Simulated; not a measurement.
# Bands of As along high-symmetry lines

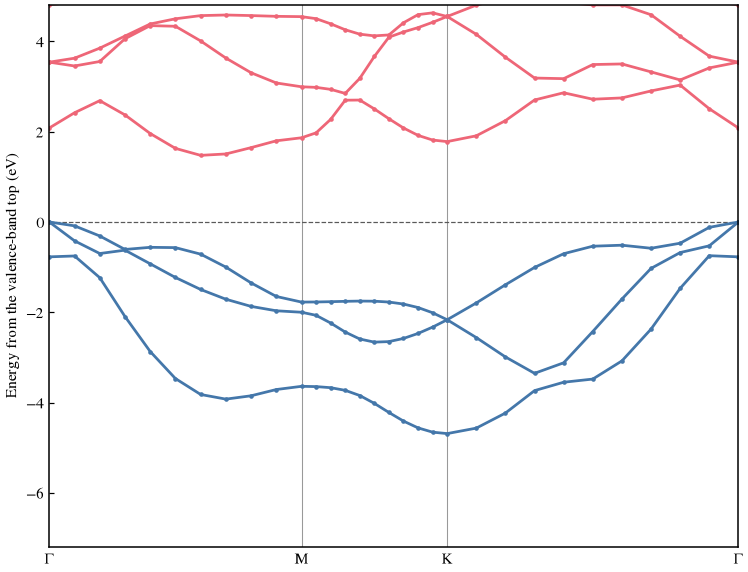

A single layer of As with a hexagonal cell, 1.4 Å from its lowest to its highest nuclei, a = 3.544 Å in the plane. The plot shows bands taken from a PBEsol calculation by the program (a plane-wave cutoff of 420 eV and 6 × 6 × 1 k-points). Dots are the computed points. Zero is the top of the valence band.

Along this path the valence-band top lies at Γ and the conduction-band bottom between M and Γ (about 40 % of the way from M). The gap between them is 1.48 eV and indirect; the smallest vertical gap is 2.08 eV, at Γ. The top valence bands (3 of them) reach down to −4.7 eV. PBEsol as a rule gives too small a gap, so the measured one is probably larger. The run leaves out spin–orbit coupling, which splits some of these bands by up to a few tenths of an eV.

| point | highest filled (eV) | lowest empty (eV) | difference (eV) |
| --- | --- | --- | --- |
| Γ | 0.00 | 2.08 | 2.08 |
| M | −1.77 | 1.87 | 3.64 |
| K | −2.17 | 1.78 | 3.95 |

Run time: 2.1 s on 4 threads of Arm Neoverse V1, shared host (SCF and bands, PBEsol, As, 2 atoms, k-mesh 6×6×1, cutoff 420 eV).
